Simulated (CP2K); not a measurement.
# C2H5GeNO (SMILES [H]/N=C1/[CH2][GeH2][O]1): AM1

Aim: the energy change on altering one bond length of C2H5GeNO at AM1, from 2 runs. 

Program for the calculation: CP2K 2026.2.

2 further runs of the same task are left out: 1 that didn't finish, 1 set aside as unsound or not needed.

**1. Starting point**

The species is C2H5GeNO (10 atoms), meant as a singlet with charge 0. As SMILES, `[H]/N=C1/[CH2][GeH2][O]1`. Geometry: a rough force-field guess.

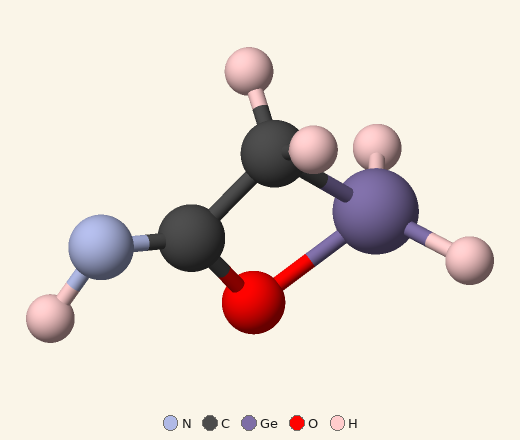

The structure, seen from a chosen angle (nitrogen light blue, carbon dark grey, germanium purple, oxygen red, hydrogen pink).

**2. Energy and forces at AM1**

The input, calc.inp:

```
&global
  project_name calc
  run_type ENERGY_FORCE
  print_level MEDIUM
&end global
&force_eval
  method QUICKSTEP
  &dft
    # Quickstep
    &qs
      method AM1
      eps_default 1.0E-10
      &se
        &coulomb
          cutoff [angstrom] 50
          rc_range [angstrom] 0
        &end coulomb
        &exchange
          cutoff [angstrom] 50
          rc_range [angstrom] 0
        &end exchange
      &end se
    &end qs
    # isolated system
    &poisson
      periodic NONE
      poisson_solver ANALYTIC
    &end poisson
    &scf
      scf_guess ATOMIC
      eps_scf 1.0E-07
      max_scf 150
      added_mos 8
      &diagonalization
        algorithm STANDARD
      &end diagonalization
      &mixing
        method DIRECT_P_MIXING
        alpha 0.4
      &end mixing
    &end scf
    # extra output
    &print
      &moments
        periodic F
        reference COM
        max_moment 1
      &end moments
      &mo ON
        energies T
        occupation_numbers T
        ndigits 6
        &each
          qs_scf 0
        &end each
        add_last NUMERIC
      &end mo
      &hirshfeld OFF
      &end hirshfeld
    &end print
  &end dft
  &subsys
    &cell
      abc 15.2 13.2 12.7
      periodic NONE
    &end cell
    &coord
      N     -2.123700    -0.686200    -0.232900
      C     -0.981600    -0.158000    -0.180400
      C      0.264800    -0.678400     0.398900
      Ge     1.365200     0.753300    -0.046400
      O     -0.381700     1.082300    -0.666900
      H     -2.933400    -0.085400    -0.713000
      H      0.245100    -0.791800     1.517800
      H      0.674300    -1.586100    -0.108800
      H      2.283900     0.464700    -1.157300
      H      1.670400     1.634500     1.191900
    &end coord
    &topology
      &center_coordinates
      &end center_coordinates
    &end topology
  &end subsys
  &print
    &forces ON
    &end forces
  &end print
&end force_eval
```

Command:

```
$ OMP_NUM_THREADS=1 cp2k.psmp -i calc.inp > calc.out 2>&1
```

What it wrote:

```text
CP2K| version string:                                       CP2K version 2026.2
[...]
 GLOBAL| Method name                                                        CP2K
[...]
 GLOBAL| Run type                                                   ENERGY_FORCE
[...]
                             - Atoms:                                         10
[...]
                             - Spherical basis functions:                     25
[...]
 Number of electrons:                                                         28
[...]
     1 P_Mix/Diag. 0.40E+00    0.0     0.81593303       -27.3151404114 -2.73E+01
[...]
    24 DIIS/Diag.  0.40E-07    0.0     0.00000006       -34.2835668768 -5.68E-14
  *** SCF run converged in    24 steps ***
  Core-core repulsion energy [eV]:                           1998.92674760811087
  Core Hamiltonian energy [eV]:                             -1489.94468055752532
  Two-electron integral energy [eV]:                        -2883.77073061540932
  Electronic energy [eV]:                                   -2931.83004586522975
  Total energy [eV]:                                         -932.90329825711899
  Atomic reference energy [eV]:                               933.31118416554648
  Heat of formation [kcal/mol]:                                 9.40607324649117
[...]
 SE_DIPOLE| Moment [Debye]         -3.08155424      -0.54931092      -0.56920184
 SE_DIPOLE| Derivative [a.u.]       0.00000000       0.00000000       0.00000000
 ENERGY| Total FORCE_EVAL ( QS ) energy [hartree]            -34.283566876821872
 FORCES| Atomic forces [hartree/bohr]
 FORCES|   Atom     x               y               z               |f|
 FORCES|      1 -6.96792827E-02  4.29255434E-02 -3.41330462E-02   8.86728230E-02
 FORCES|      2  5.42671365E-02  5.18496102E-02 -1.68999767E-02   7.69344747E-02
 FORCES|      3  2.01822838E-02 -7.42533200E-02  4.63464026E-02   8.98268843E-02
 FORCES|      4  5.23618851E-03  3.09460775E-02  1.03407981E-02   3.30455669E-02
 FORCES|      5 -6.19062762E-02 -4.95797671E-03 -1.17976281E-02   6.32151295E-02
 FORCES|      6  5.32435733E-02 -3.60799950E-02  2.83145003E-02   7.02734307E-02
 FORCES|      7 -5.29363780E-03 -6.95581691E-03 -8.72677826E-03   1.23516254E-02
 FORCES|      8 -9.17961295E-03 -3.50041436E-03  5.97056595E-03   1.14963408E-02
 FORCES|      9  1.24001114E-02 -9.56287704E-04 -1.51869707E-02   1.96296033E-02
 FORCES|     10  7.29516128E-04  9.82579502E-04 -4.22786704E-03   4.40142204E-03
 FORCES| Sum    -2.77555756E-16 -4.51028104E-17 -2.08166817E-16
 FORCES| Total atomic force                                       3.49864095E-16
[...]
```

It took 0.28 s on 1 thread of Arm Neoverse V1, shared host.

**3. The distorted shape at the same level**

The input, qs.inp:

```
&FORCE_EVAL
    METHOD QS
    &DFT
        # Quickstep
        &QS
            METHOD AM1
            EPS_DEFAULT 1.0E-10
            &SE
                &COULOMB
                    CUTOFF [angstrom] 50
                    RC_RANGE [angstrom] 0
                &END COULOMB
                &EXCHANGE
                    CUTOFF [angstrom] 50
                    RC_RANGE [angstrom] 0
                &END EXCHANGE
            &END SE
        &END QS
        &POISSON
            PERIODIC NONE
            POISSON_SOLVER ANALYTIC
        &END POISSON
        # self-consistent field
        &SCF
            SCF_GUESS ATOMIC
            EPS_SCF 1.0E-07
            MAX_SCF 150
            ADDED_MOS 8
            &DIAGONALIZATION
                ALGORITHM STANDARD
            &END DIAGONALIZATION
            &MIXING
                METHOD DIRECT_P_MIXING
                ALPHA 0.4
            &END MIXING
        &END SCF
        # extra output
        &PRINT
            &MOMENTS
                PERIODIC F
                REFERENCE COM
                MAX_MOMENT 1
            &END MOMENTS
            &MO ON
                ENERGIES T
                OCCUPATION_NUMBERS T
                NDIGITS 6
                &EACH
                    QS_SCF 0
                &END EACH
                ADD_LAST NUMERIC
            &END MO
            &HIRSHFELD OFF
            &END HIRSHFELD
        &END PRINT
    &END DFT
    &SUBSYS
        # box in angstrom
        &CELL
            ABC 15.5 13.2 13.1
            PERIODIC NONE
        &END CELL
        &COORD
            N     -2.445227    -0.585196     0.155893
            C     -1.303127    -0.056996     0.208393
            C     -0.056727    -0.577396     0.787693
            Ge     1.043673     0.854304     0.342393
            O     -0.703227     1.183304    -0.278107
            H     -3.254927     0.015604    -0.324207
            H     -0.076427    -0.690796     1.906593
            H      0.352773    -1.485096     0.279993
            H      2.283900     0.464700    -1.157300
            H      1.348873     1.735504     1.580693
        &END COORD
        &TOPOLOGY
            &CENTER_COORDINATES
            &END CENTER_COORDINATES
        &END TOPOLOGY
    &END SUBSYS
    # extra output
    &PRINT
        &FORCES ON
        &END FORCES
    &END PRINT
&END FORCE_EVAL
&GLOBAL
    PROJECT_NAME qs
    RUN_TYPE ENERGY_FORCE
    PRINT_LEVEL MEDIUM
&END GLOBAL
```

Command:

```
$ OMP_NUM_THREADS=1 cp2k.psmp -i qs.inp -o qs.out
```

What it wrote:

```text
CP2K| version string:                                       CP2K version 2026.2
[...]
 GLOBAL| Method name                                                        CP2K
[...]
 GLOBAL| Run type                                                   ENERGY_FORCE
[...]
                             - Atoms:                                         10
[...]
                             - Spherical basis functions:                     25
[...]
 Number of electrons:                                                         28
[...]
     1 P_Mix/Diag. 0.40E+00    0.0     0.81588449       -27.3705260660 -2.74E+01
[...]
    22 DIIS/Diag.  0.23E-07    0.0     0.00000008       -34.2510263868  2.84E-14
  *** SCF run converged in    22 steps ***
  Core-core repulsion energy [eV]:                           1982.42522151087110
  Core Hamiltonian energy [eV]:                             -1489.89061413920581
  Two-electron integral energy [eV]:                        -2849.10486772676859
  Electronic energy [eV]:                                   -2914.44304800258988
  Total energy [eV]:                                         -932.01782649171901
  Atomic reference energy [eV]:                               933.31118416554648
  Heat of formation [kcal/mol]:                                29.82553886412525
[...]
 SE_DIPOLE| Moment [Debye]         -3.09732089      -0.43822502      -0.38470349
 SE_DIPOLE| Derivative [a.u.]       0.00000000       0.00000000       0.00000000
 ENERGY| Total FORCE_EVAL ( QS ) energy [hartree]            -34.251026386780381
 FORCES| Atomic forces [hartree/bohr]
 FORCES|   Atom     x               y               z               |f|
 FORCES|      1 -6.97219234E-02  4.28537060E-02 -3.40990587E-02   8.86585164E-02
 FORCES|      2  5.44368700E-02  5.17952466E-02 -1.69610275E-02   7.70311420E-02
 FORCES|      3  1.92317647E-02 -7.54042471E-02  4.65174085E-02   9.06616266E-02
 FORCES|      4  5.79203672E-02  1.64836178E-02 -5.32219572E-02   8.03682482E-02
 FORCES|      5 -6.14536356E-02 -4.78288366E-03 -1.17077188E-02   6.27415013E-02
 FORCES|      6  5.32215762E-02 -3.60866942E-02  2.83047843E-02   7.02562914E-02
 FORCES|      7 -5.10553026E-03 -6.75474943E-03 -8.76849325E-03   1.21893213E-02
 FORCES|      8 -8.84665725E-03 -3.24922186E-03  5.85885674E-03   1.10971613E-02
 FORCES|      9 -4.02914766E-02  1.42941432E-02  4.82120239E-02   6.44369837E-02
 FORCES|     10  6.08645029E-04  8.51082581E-04 -4.13481788E-03   4.26515055E-03
 FORCES| Sum     2.22044605E-16 -2.39391840E-16 -2.08166817E-16
 FORCES| Total atomic force                                       3.87228206E-16
[...]
```

Run time: 0.28 s. Hardware: 1 thread of Arm Neoverse V1, shared host.

**4. Outcome**

Level: AM1.

```
                                                          quantity          value
                                         first shape: total energy   -34.28357 Eh
                                        first shape: dipole moment         3.18 D
                                          first shape: HOMO energy      -10.55 eV
                                          first shape: LUMO energy       -0.29 eV
                                        first shape: HOMO–LUMO gap       10.27 eV
            first shape: heat of formation at this unrelaxed shape   9.4 kcal/mol
                             first shape: largest force on an atom     4.619 eV/Å
                                     distorted shape: total energy   -34.25103 Eh
                                    distorted shape: dipole moment         3.15 D
                                      distorted shape: HOMO energy      -10.36 eV
                                      distorted shape: LUMO energy       -0.42 eV
                                    distorted shape: HOMO–LUMO gap        9.94 eV
        distorted shape: heat of formation at this unrelaxed shape  29.8 kcal/mol
                         distorted shape: largest force on an atom     4.662 eV/Å
energy change with the Ge4–H9 bond stretched from 1.470 to 1.985 Å       0.885 eV
```

With the Ge4–H9 bond stretched from 1.470 to 1.985 Å the energy rises by 0.89 eV (85.4 kJ/mol). The first shape isn't relaxed at this level, so the change isn't measured from a minimum. The largest force (first shape) is 4.62 eV/Å: the shape isn't a stationary point for this species at this level.
